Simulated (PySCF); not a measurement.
# Atomic calculation for Tb⁺

Tb⁺, configuration 1s2 2s2 2p6 3s2 3p6 3d10 4s2 4p6 4d10 4f8 5s2 5p6 6s1 6p1, multiplicity 9. Computed at this level: unrestricted BP86, x2c-TZVPPall plus 1 even-tempered diffuse shell per l, spin-free X2C-1e, Gaussian nucleus (PySCF).

The input:
```python
from pyscf import gto, scf, dft, mp, cc
import basis_set_exchange as bse
mol = gto.M(atom="Tb 0 0 0", charge=1, spin=8, symmetry="D2h",
            basis=gto.basis.parse(bse.get_basis("x2c-TZVPPall", elements=["Tb"], fmt="nwchem", augment_diffuse=1)),
            nucmod="G")
mf = dft.UKS(mol, xc="B88,P86").sfx2c1e()
mf.irrep_nelec = {'Ag': (10, 9), 'B1g': (2, 2), 'B2g': (2, 2), 'B3g': (2, 2), 'Au': (1, 0), 'B1u': (7, 4), 'B2u': (6, 5), 'B3u': (6, 4)}
mf.kernel()
```

The script is an equivalent of what the driver set up; the driver started from orbitals of its own, so the log can be shorter than this script's would be, and it computed the properties (radii, ⟨L²⟩, response) afterwards. It held the occupations shell by shell, which the script's counts by irreducible representation don't always enforce.

Output (extracts):
```
damping factor = 0
level_shift factor = 0
DIIS = <class 'pyscf.scf.diis.CDIIS'>
diis_start_cycle = 1
diis_space = 10
diis_damp = 0
SCF conv_tol = 1e-09
SCF conv_tol_grad = None
number electrons alpha = 36  beta = 28
XC functionals = B88,P86
    A. D. Becke.,  Phys. Rev. A 38, 3098 (1988)
    J. P. Perdew.,  Phys. Rev. B 33, 8822 (1986)
cycle= 1 E= -11709.5337199035  delta_E= -0.0328  |g|= 0.339  |ddm|= 0.749
cycle= 2 E= -11709.5071267839  delta_E= 0.0266  |g|= 0.598  |ddm|= 1.31
cycle= 3 E= -11709.5451489951  delta_E= -0.038  |g|= 0.021  |ddm|= 1.06
cycle= 4 E= -11709.5453762467  delta_E= -0.000227  |g|= 0.00701  |ddm|= 0.108
cycle= 5 E= -11709.545490199  delta_E= -0.000114  |g|= 0.005  |ddm|= 0.147
cycle= 6 E= -11709.5454801955  delta_E= 1e-05  |g|= 0.00512  |ddm|= 0.0131
cycle= 7 E= -11709.5456207199  delta_E= -0.000141  |g|= 0.0063  |ddm|= 0.439
cycle= 8 E= -11709.5456477234  delta_E= -2.7e-05  |g|= 0.000994  |ddm|= 0.115
cycle= 9 E= -11709.5456487352  delta_E= -1.01e-06  |g|= 0.00108  |ddm|= 0.0648
cycle= 10 E= -11709.5456503219  delta_E= -1.59e-06  |g|= 0.000146  |ddm|= 0.0287
cycle= 11 E= -11709.5456503434  delta_E= -2.15e-08  |g|= 1.41e-05  |ddm|= 0.00338
cycle= 12 E= -11709.5456503438  delta_E= -3.07e-10  |g|= 1.3e-06  |ddm|= 0.000418
converged SCF energy = -11709.5456503438  <S^2> = 20.002061  2S+1 = 9.0004581
```

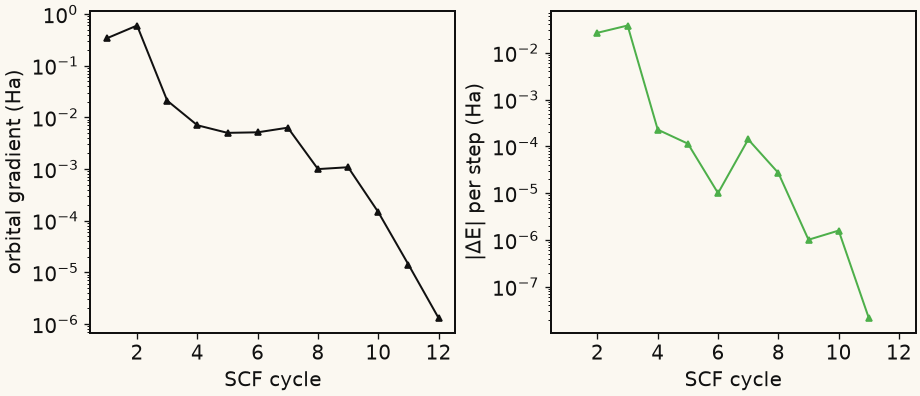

**Figure 1.** Convergence: orbital gradient and change of the energy from step to step (the smallest changes aren't drawn) against the SCF cycle. The residual falls almost steadily, with no more than small rises or pauses. It goes from 0.34 to 1.3×10⁻⁶ in 12 steps.

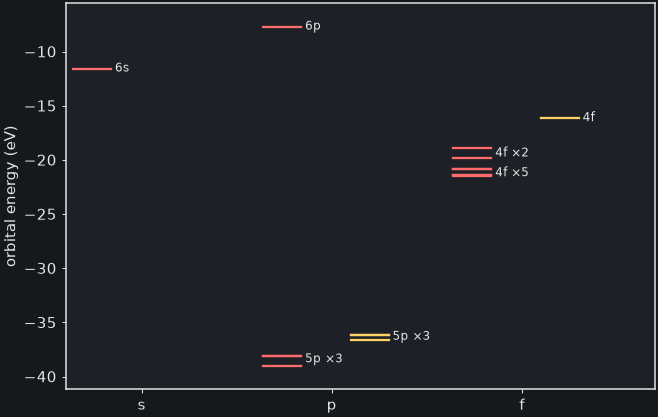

**Figure 2.** Orbital energies of the mean field, from the top down to −39.0 eV, by angular momentum, α spin at the left of each column and β at the right; ×n counts the orbitals under one label. Empty levels that the record names by l alone aren't drawn. The highest filled orbital is 6p α at −7.70 eV, the lowest empty one f β at −16.5 eV.

Results in brief:

- outcome: converged
- total energy: −11709.5457 hartree
- ⟨S²⟩: 20.002
- ⟨L²⟩: 14.37
- SCF iterations: 12
- hardware: 1 CPU thread, shared host
- CPU time: 11 s (integrals apart)

Remarks:

The driver held the occupations shell by shell, and empty d levels lie below the filled 6p. This is not the ground configuration of the species. ⟨L²⟩ departs from that of the intended term, so the determinant mixes terms.
